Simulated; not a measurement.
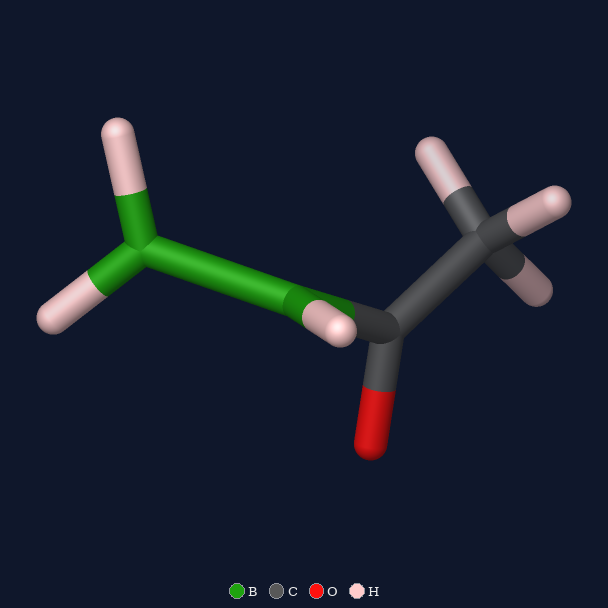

The picture shows the input geometry.

Input:

```yaml
crystal:
  periodic: [false, false, false]
  atoms:
    - {symbol: B, position_ang: [-0.321173, 2.084015, -0.273488]}
    - {symbol: B, position_ang: [0.559877, 0.849172, 0.333195]}
    - {symbol: C, position_ang: [-0.015011, -0.587447, 0.591432]}
    - {symbol: C, position_ang: [-0.020975, -1.767368, -0.321049]}
    - {symbol: O, position_ang: [-0.480582, -0.605576, 1.716702]}
    - {symbol: H, position_ang: [-1.110149, 2.705610, 0.377505]}
    - {symbol: H, position_ang: [-0.193005, 2.408882, -1.422359]}
    - {symbol: H, position_ang: [1.689386, 1.006713, 0.708778]}
    - {symbol: H, position_ang: [-0.473240, -2.630612, 0.168652]}
    - {symbol: H, position_ang: [1.003677, -2.000663, -0.626011]}
    - {symbol: H, position_ang: [-0.573306, -1.519826, -1.232857]}
basis:
  gaussian: {orbitals: def2-SVP}
hamiltonian: {xc: {name: r2SCAN}, dispersion: d3bj}
md: {timestep: 0.5 fs, n_steps: 20, ensemble: nve, temperature: 1000, initial_velocities: maxwell_boltzmann, seed: 497}
```

Command:

```sh
dft run in.yaml --threads 2 --pin off --events-out ev --progress --plain --max-ram 4352MiB
```

What the program printed (its end):

```
mean field -5561.18988138 eV, -204.3699586310 hartree, gradient 2.9e-5 eV, S^2 0.000000; 1 other end points of the search recorded, 0 dependent functions left out
the calculation of the forces begins
reference -5561.18989166 eV, -204.3699590085 hartree; 18, 18 occupied and 82, 82 virtual orbitals, 1115 factors
md step    20: t =    10.00 fs  T =   329.6 K  F+E_penalty+E_count = -5561.24409736 eV  E_kin = 0.383477 eV  conserved = -5560.86062000 eV  (30 SCF iters)
Total energy: -5561.24410763 eV, -204.3719514089 hartree
Atom 0 at    -0.273480     2.068251    -0.251599 Å, force    -0.050314     1.308039    -0.950915 eV/Å
Atom 1 at     0.495183     0.820488     0.265193 Å, force    -0.807240    -1.398326     0.135912 eV/Å
Atom 2 at    -0.077190    -0.593685     0.596051 Å, force     2.017383     0.357544     0.562244 eV/Å
Atom 3 at     0.034611    -1.794585    -0.386482 Å, force    -0.940429     0.111274     2.969663 eV/Å
Atom 4 at    -0.482009    -0.558330     1.783390 Å, force     0.112400    -0.852289    -2.466248 eV/Å
Atom 5 at    -1.023300     2.513306     0.562881 Å, force    -0.336562     0.556358     0.027531 eV/Å
Atom 6 at     0.143649     2.635997    -1.255258 Å, force    -0.610803    -0.016119     0.201678 eV/Å
Atom 7 at     1.486450     1.370689     0.603648 Å, force     0.990448    -0.155325     0.595246 eV/Å
Atom 8 at    -0.366835    -2.601884     0.211117 Å, force    -0.159601    -0.967861     0.184236 eV/Å
Atom 9 at     0.996079    -2.104511    -0.770252 Å, force     0.935394     0.461242     0.141101 eV/Å
Atom 10 at    -0.609150    -1.718074    -1.217730 Å, force    -1.150676     0.595463    -1.400449 eV/Å
Dipole moment:     0.155306    -0.190987    -0.500768 e Å
```

The run converged.

Timing: the run behind this (11 atoms in its input) took 58 s on 2 threads of Arm Neoverse V1. The host was shared, and the program was a development build.
